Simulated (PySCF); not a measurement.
**Se2⁺: the SCF solver's settings**

Do solver options change the result for Se2⁺, or only the number of cycles?

The runs use PySCF 2.14.0; each script names its method and basis.

2 further runs of the same task are left out: 2 that didn't finish.

**1. Starting geometry**

Se2⁺: 2 atoms, charge 1, spin multiplicity 2.

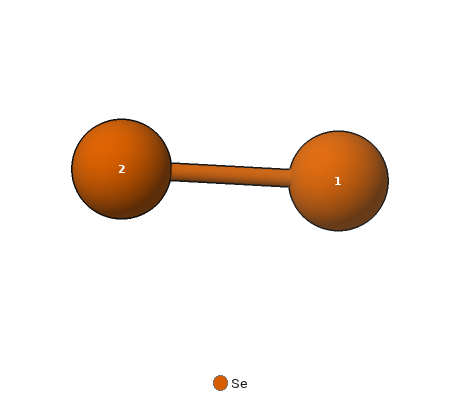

As it starts; selenium orange; atoms are numbered from 1 in the order of the file.

**2. The run that the others are compared with**

input.py

```python
from pyscf import gto, scf, mp

mol = gto.M(
    atom='Se 0 0 0; Se 0 0 2.33',
    basis='cc-pvdz-dk',
    charge=1,
    spin=1,
    verbose=4,
)
mf = scf.UHF(mol)
mf = mf.sfx2c1e()
mf = mf.density_fit(auxbasis='def2-universal-jkfit')
mf.kernel()
mp.MP2(mf, frozen=18).kernel()
mf.dip_moment()
print('orbital energies (hartree):', [e[max(0, n-3):n+3].round(4) for e, n in zip(mf.mo_energy, mol.nelec)])
```

The run is started by

```bash
$ OMP_NUM_THREADS=1 python input.py
```

Its log is not repeated here.

Base result: E(SCF) = -4855.630708 Eh, 9 cycles, E(MP2) − E(SCF) = -0.28812 Eh, ⟨S²⟩ = 0.765.

The bond length is a typed value, not an optimised one. The dipole of an ion depends on the origin.

**3. Second-order solver on**

Variant 1 changes second-order solver: off → on.

Edit input.py of step 2 so:

```diff
@@ -12,2 +12,3 @@
 mf = mf.density_fit(auxbasis='def2-universal-jkfit')
+mf = mf.newton()
 mf.kernel()
```

The run is started by

```bash
$ OMP_NUM_THREADS=1 python input.py
```

What it wrote:

```text
PySCF version 2.14.0

[INPUT] verbose = 4
[INPUT] num. atoms = 2
[INPUT] num. electrons = 67
[INPUT] charge = 1
[INPUT] spin (= nelec alpha-beta = 2S) = 1
[INPUT] symmetry False subgroup None
[INPUT] Mole.unit = angstrom
[INPUT] Symbol           X                Y                Z      unit          X                Y                Z       unit  Magmom
[INPUT]  1 Se     0.000000000000   0.000000000000   0.000000000000 AA    0.000000000000   0.000000000000   0.000000000000 Bohr   0.0
[INPUT]  2 Se     0.000000000000   0.000000000000   2.330000000000 AA    0.000000000000   0.000000000000   4.403061870237 Bohr   0.0

nuclear repulsion = 262.544573314815
number of shells = 12
number of NR pGTOs = 154
number of NR cGTOs = 54
basis = cc-pvdz-dk
ecp = {}

******** <class 'pyscf.soscf.newton_ah.SecondOrderDFsfX2C1eUHF'> ********
method = SecondOrderDFsfX2C1eUHF
initial guess = minao
damping factor = 0
level_shift factor = 0
DIIS = <class 'pyscf.scf.diis.CDIIS'>
diis_start_cycle = 1
diis_space = 8
diis_damp = 0
SCF conv_tol = 1e-09
SCF conv_tol_grad = None
SCF max_cycles = 50
direct_scf = False
number electrons alpha = 34  beta = 33

******** <class 'pyscf.x2c.sfx2c1e.SpinFreeX2CHelper'> ********
approx = 1e
xuncontract = 1
******** <class 'pyscf.df.df_jk.DFsfX2C1eUHF'> Newton solver flags ********
SCF tol = 1e-09
conv_tol_grad = None
max. SCF cycles = 50
direct_scf = False
max_cycle_inner = 12
max_stepsize = 0.05
ah_start_tol = 1e+09
ah_level_shift = 0
ah_conv_tol = 1e-12
ah_lindep = 1e-14
ah_start_cycle = 1
ah_max_cycle = 40
ah_grad_trust_region = 2.5
kf_interval = 4
kf_trust_region = 5
canonicalization = True
Set conv_tol_grad to 3.16228e-05
******** <class 'pyscf.df.df.DF'> ********
auxbasis = def2-universal-jkfit

[... the frontier-level lines of each cycle are left out ...]

Initial guess E= -4855.59392641668  |g|= 0.208152
macro= 0  E= -4855.63070801951  delta_E= -0.0367816  |g|= 0.000185064  3 KF 12 JK
macro= 1  E= -4855.63070801951  delta_E= 1.81899e-12  |g|= 5.88492e-06  1 KF 2 JK
Canonicalize SCF orbitals
macro X = 2  E=-4855.63070801951  |g|= 5.88492e-06  total 5 KF 17 JK
converged SCF energy = -4855.63070801951  <S^2> = 0.76469058  2S+1 = 2.014637

******** <class 'pyscf.mp.dfump2.DFUMP2'> ********
nocc = (np.int64(16), np.int64(15)), nmo = (36, 36)
frozen orbitals 18
E(DFUMP2) = -4855.91882754752  E_corr = -0.288119528011036
E(SCS-DFUMP2) = -4855.90326668108  E_corr = -0.272558661566523
E_corr(same-spin) = -0.0844439677462147
E_corr(oppo-spin) = -0.203675560264821
Dipole moment(X, Y, Z, Debye):  0.00000,  0.00000,  5.59573
orbital energies (hartree): [array([-0.7204, -0.6361, -0.6255, -0.3308, -0.1891,  0.2253]), array([-0.706 , -0.6271, -0.5959, -0.3183, -0.2826, -0.1748])]
```

It took 2.9 s on 1 thread of Intel Xeon Platinum 8259CL at 2.50GHz, shared host.

Result: E(SCF) = -4855.630708 Eh (no change), 2 macro-iterations, E(MP2) − E(SCF) = -0.28812 Eh, ⟨S²⟩ = 0.765.

**4. Smearing width 0.005 hartree**

Variant 2 changes smearing width: none → 0.005 hartree; step after the SCF: mp2 → none.

Edit input.py of step 2 so:

```diff
@@ -1,2 +1,2 @@
-from pyscf import gto, scf, mp
+from pyscf import gto, scf
 
@@ -12,4 +12,4 @@
 mf = mf.density_fit(auxbasis='def2-universal-jkfit')
+mf = scf.addons.smearing_(mf, sigma=0.005, method='fermi')
 mf.kernel()
-mp.MP2(mf, frozen=18).kernel()
 mf.dip_moment()
```

The run is started by

```bash
$ OMP_NUM_THREADS=1 python input.py
```

What it wrote:

```text
[... 20 set-up lines left out, the same as in an earlier log ...]
******** <class 'pyscf.scf.smearing.SmearingDFsfX2C1eUHF'> ********
method = SmearingDFsfX2C1eUHF
[... 16 set-up lines left out, the same as in an earlier log ...]
Set gradient conv threshold to 3.16228e-05
[... 2 set-up lines left out, the same as in an earlier log ...]
init E= -4855.82609973807
    sigma = 0.005  Optimized mu = -0.211716645964  entropy = 2.2493405785
    Total E(T) = -4855.48568390743  Free energy = -4855.49693061032  E0 = -4855.49130725888
cycle= 1 E= -4855.48568390743  delta_E= 0.34  |g|= 0.226  |ddm|= 0.857
    sigma = 0.005  Optimized mu = -0.43280278072  entropy = 2.24934057848
    Total E(T) = -4855.51111562728  Free energy = -4855.52236233018  E0 = -4855.51673897873
cycle= 2 E= -4855.51111562728  delta_E= -0.0254  |g|= 0.117  |ddm|= 0.315
    sigma = 0.005  Optimized mu = -0.399113947823  entropy = 2.24934057848
    Total E(T) = -4855.51307749026  Free energy = -4855.52432419315  E0 = -4855.51870084171
cycle= 3 E= -4855.51307749026  delta_E= -0.00196  |g|= 0.0129  |ddm|= 0.0494
    sigma = 0.005  Optimized mu = -0.396330487705  entropy = 2.24934057848
    Total E(T) = -4855.51314108703  Free energy = -4855.52438778992  E0 = -4855.51876443848
cycle= 4 E= -4855.51314108703  delta_E= -6.36e-05  |g|= 0.00179  |ddm|= 0.0124
    sigma = 0.005  Optimized mu = -0.396498473838  entropy = 2.24934057847
    Total E(T) = -4855.51314374312  Free energy = -4855.52439044601  E0 = -4855.51876709457
cycle= 5 E= -4855.51314374312  delta_E= -2.66e-06  |g|= 0.000719  |ddm|= 0.0026
    sigma = 0.005  Optimized mu = -0.396516265297  entropy = 2.24934057819
    Total E(T) = -4855.51314385016  Free energy = -4855.52439055306  E0 = -4855.51876720161
cycle= 6 E= -4855.51314385016  delta_E= -1.07e-07  |g|= 4.09e-05  |ddm|= 0.000443
    sigma = 0.005  Optimized mu = -0.396516652324  entropy = 2.24934054609
    Total E(T) = -4855.51314385348  Free energy = -4855.52439055621  E0 = -4855.51876720484
cycle= 7 E= -4855.51314385348  delta_E= -3.31e-09  |g|= 8.18e-06  |ddm|= 0.000104
    sigma = 0.005  Optimized mu = -0.396516845888  entropy = 2.24933740622
    Total E(T) = -4855.51314399951  Free energy = -4855.52439068654  E0 = -4855.51876734302
cycle= 8 E= -4855.51314399951  delta_E= -1.46e-07  |g|= 6.95e-05  |ddm|= 0.00072
    sigma = 0.005  Optimized mu = -0.396516862521  entropy = 2.24934057799
    Total E(T) = -4855.51314385201  Free energy = -4855.5243905549  E0 = -4855.51876720346
cycle= 9 E= -4855.51314385201  delta_E= 1.47e-07  |g|= 1.02e-06  |ddm|= 0.000791
    sigma = 0.005  Optimized mu = -0.396516825423  entropy = 2.24934057848
    Total E(T) = -4855.51314385199  Free energy = -4855.52439055489  E0 = -4855.51876720344
cycle= 10 E= -4855.51314385199  delta_E= 2.09e-11  |g|= 7.76e-08  |ddm|= 9.91e-06
    sigma = 0.005  Optimized mu = -0.396516816703  entropy = 2.24934057848
    Total E(T) = -4855.51314385199  Free energy = -4855.52439055489  E0 = -4855.51876720344
Extra cycle  E= -4855.51314385199  delta_E=    0  |g|= 7.51e-08  |ddm|= 9.67e-08
converged SCF energy = -4855.51314385199  <S^2> = -1.4210855e-14  2S+1 = 1
Dipole moment(X, Y, Z, Debye):  0.00000,  0.00000,  5.59573
orbital energies (hartree): [array([-0.6471, -0.6471, -0.391 , -0.391 , -0.1854,  0.2251]), array([-0.7172, -0.6471, -0.6471, -0.391 , -0.391 , -0.1854])]
```

Wall time 2.5 s (1 thread of Intel Xeon Platinum 8259CL at 2.50GHz, shared host).

Outcome: E(SCF) = -4855.513144 Eh, 10 cycles, ⟨S²⟩ = 0.000.

Smearing with one chemical potential does not keep the typed spin. The energy is that at the smeared occupations, without the entropy term. Smearing with one chemical potential need not keep the typed spin, and ⟨S²⟩ has no meaning at fractional occupations. Both spins end with the same levels: the smearing has lost the typed open shell.

**5. Convergence threshold 1e-13 hartree**

Variant 3 changes convergence threshold: default → 1e-13 hartree.

Edit input.py of step 2 so:

```diff
@@ -12,2 +12,3 @@
 mf = mf.density_fit(auxbasis='def2-universal-jkfit')
+mf.conv_tol = 1e-13
 mf.kernel()
```

The run is started by

```bash
$ OMP_NUM_THREADS=1 python input.py
```

What it wrote:

```text
[... 20 set-up lines left out, the same as in an earlier log ...]
******** <class 'pyscf.df.df_jk.DFsfX2C1eUHF'> ********
method = DFsfX2C1eUHF
[... 7 set-up lines left out, the same as in an earlier log ...]
SCF conv_tol = 1e-13
[... 8 set-up lines left out, the same as in an earlier log ...]
Set gradient conv threshold to 3.16228e-07
[... 2 set-up lines left out, the same as in an earlier log ...]
init E= -4855.82609973807

[... the frontier-level lines of each cycle are left out ...]

cycle= 1 E= -4855.59392641668  delta_E= 0.232  |g|= 0.208  |ddm|= 1.08
cycle= 2 E= -4855.62760934208  delta_E= -0.0337  |g|= 0.069  |ddm|= 0.358
cycle= 3 E= -4855.63032086172  delta_E= -0.00271  |g|= 0.0166  |ddm|= 0.0596
cycle= 4 E= -4855.63068359544  delta_E= -0.000363  |g|= 0.00405  |ddm|= 0.0303
cycle= 5 E= -4855.63070709733  delta_E= -2.35e-05  |g|= 0.000802  |ddm|= 0.00912
cycle= 6 E= -4855.63070791597  delta_E= -8.19e-07  |g|= 0.000243  |ddm|= 0.00152
cycle= 7 E= -4855.63070801272  delta_E= -9.68e-08  |g|= 5.89e-05  |ddm|= 0.000545
cycle= 8 E= -4855.63070801914  delta_E= -6.41e-09  |g|= 1.45e-05  |ddm|= 0.000122
cycle= 9 E= -4855.63070801952  delta_E= -3.87e-10  |g|= 1.95e-06  |ddm|= 3.31e-05
cycle= 10 E= -4855.63070801953  delta_E= -8.19e-12  |g|= 3.44e-07  |ddm|= 4.11e-06
cycle= 11 E= -4855.63070801953  delta_E=    0  |g|= 5.07e-08  |ddm|= 6.7e-07
Extra cycle  E= -4855.63070801953  delta_E= -1.82e-12  |g|= 2.31e-08  |ddm|= 5.96e-08
converged SCF energy = -4855.63070801953  <S^2> = 0.7646907  2S+1 = 2.0146371

******** <class 'pyscf.mp.dfump2.DFUMP2'> ********
nocc = (np.int64(16), np.int64(15)), nmo = (36, 36)
frozen orbitals 18
E(DFUMP2) = -4855.91882766692  E_corr = -0.288119647383297
E(SCS-DFUMP2) = -4855.90326680108  E_corr = -0.272558781547548
E_corr(same-spin) = -0.0844439945912404
E_corr(oppo-spin) = -0.203675652792056
Dipole moment(X, Y, Z, Debye):  0.00000,  0.00000,  5.59573
orbital energies (hartree): [array([-0.7204, -0.6361, -0.6255, -0.3308, -0.1891,  0.2253]), array([-0.706 , -0.6271, -0.5959, -0.3183, -0.2826, -0.1748])]
```

Wall time 2.2 s (1 thread of Intel Xeon Platinum 8259CL at 2.50GHz, shared host).

This run: E(SCF) = -4855.630708 Eh (no change), 11 cycles, E(MP2) − E(SCF) = -0.28812 Eh, ⟨S²⟩ = 0.765.

**6. Level shift 0.5 hartree**

Variant 4 changes level shift: none → 0.5 hartree.

Edit input.py of step 2 so:

```diff
@@ -12,2 +12,3 @@
 mf = mf.density_fit(auxbasis='def2-universal-jkfit')
+mf.level_shift = 0.5
 mf.kernel()
```

The run is started by

```bash
$ OMP_NUM_THREADS=1 python input.py
```

What it wrote:

```text
[... 24 set-up lines left out, the same as in an earlier log ...]
level_shift factor = 0.5
[... 16 set-up lines left out, the same as in an earlier log ...]
init E= -4855.82609973807

[... the frontier-level lines of each cycle are left out ...]

cycle= 1 E= -4855.5722974547  delta_E= 0.254  |g|= 0.27  |ddm|= 1.06
cycle= 2 E= -4855.62560416742  delta_E= -0.0533  |g|= 0.0724  |ddm|= 0.278
cycle= 3 E= -4855.62956659675  delta_E= -0.00396  |g|= 0.0301  |ddm|= 0.0738
cycle= 4 E= -4855.63046950808  delta_E= -0.000903  |g|= 0.013  |ddm|= 0.0372
cycle= 5 E= -4855.63066917699  delta_E= -0.0002  |g|= 0.00506  |ddm|= 0.0184
cycle= 6 E= -4855.63070300839  delta_E= -3.38e-05  |g|= 0.00179  |ddm|= 0.00796
cycle= 7 E= -4855.6307073882  delta_E= -4.38e-06  |g|= 0.000636  |ddm|= 0.0028
cycle= 8 E= -4855.63070794275  delta_E= -5.55e-07  |g|= 0.00022  |ddm|= 0.00098
cycle= 9 E= -4855.63070800965  delta_E= -6.69e-08  |g|= 7.84e-05  |ddm|= 0.000334
cycle= 10 E= -4855.63070801829  delta_E= -8.64e-09  |g|= 2.74e-05  |ddm|= 0.000121
cycle= 11 E= -4855.63070801937  delta_E= -1.08e-09  |g|= 9.85e-06  |ddm|= 4.35e-05
cycle= 12 E= -4855.63070801951  delta_E= -1.37e-10  |g|= 3.4e-06  |ddm|= 1.64e-05
Extra cycle  E= -4855.63070801953  delta_E= -2.09e-11  |g|= 1.36e-06  |ddm|= 6e-06
converged SCF energy = -4855.63070801953  <S^2> = 0.76469018  2S+1 = 2.0146366

******** <class 'pyscf.mp.dfump2.DFUMP2'> ********
nocc = (np.int64(16), np.int64(15)), nmo = (36, 36)
frozen orbitals 18
E(DFUMP2) = -4855.91882781286  E_corr = -0.288119793335979
E(SCS-DFUMP2) = -4855.90326692737  E_corr = -0.272558907843398
E_corr(same-spin) = -0.0844440509535883
E_corr(oppo-spin) = -0.203675742382391
Dipole moment(X, Y, Z, Debye):  0.00000,  0.00000,  5.59573
orbital energies (hartree): [array([-0.7204, -0.6361, -0.6255, -0.3308, -0.1891,  0.2253]), array([-0.706 , -0.6271, -0.5959, -0.3183, -0.2826, -0.1748])]
```

It took 2.2 s on 1 thread of Intel Xeon Platinum 8259CL at 2.50GHz, shared host.

Result: E(SCF) = -4855.630708 Eh (no change), 12 cycles, E(MP2) − E(SCF) = -0.28812 Eh, ⟨S²⟩ = 0.765.

**7. All runs together**

```tsv
run	E(SCF) (hartree)	from base (eV)	cycles	gap, α spin (eV)	after the SCF
base	-4855.630708	0	9	8.02	MP2 correlation -7.840 eV, core frozen
second-order solver on	-4855.630708	0.0000	2 macro	8.02	MP2 correlation -7.840 eV, core frozen
smearing width 0.005 hartree	-4855.513144	not comparable	10	n/a	n/a
convergence threshold 1e-13 hartree	-4855.630708	0.0000	11	8.02	MP2 correlation -7.840 eV, core frozen
level shift 0.5 hartree	-4855.630708	0.0000	12	8.02	MP2 correlation -7.840 eV, core frozen
```

Wall time on 1 thread of Intel Xeon Platinum 8259CL at 2.50GHz, shared host, start-up included: base 2.4 s; second-order solver on 2.9 s; smearing width 0.005 hartree 2.5 s; convergence threshold 1e-13 hartree 2.2 s; level shift 0.5 hartree 2.2 s.

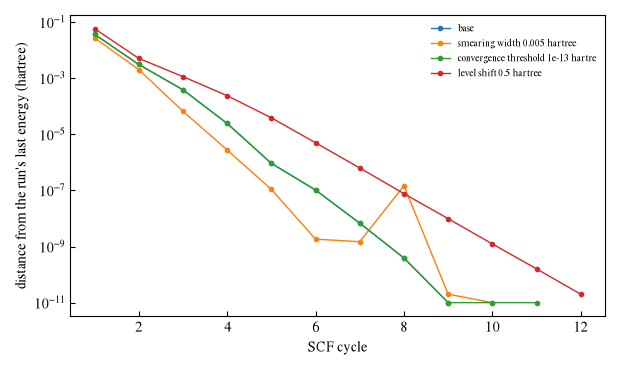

How each run approaches its own final energy.

**Reading.** No change of the SCF energy comes from second-order solver on or convergence threshold 1e-13 hartree or level shift 0.5 hartree. The base needs 9 cycles and the run with level shift 0.5 hartree needs 12.
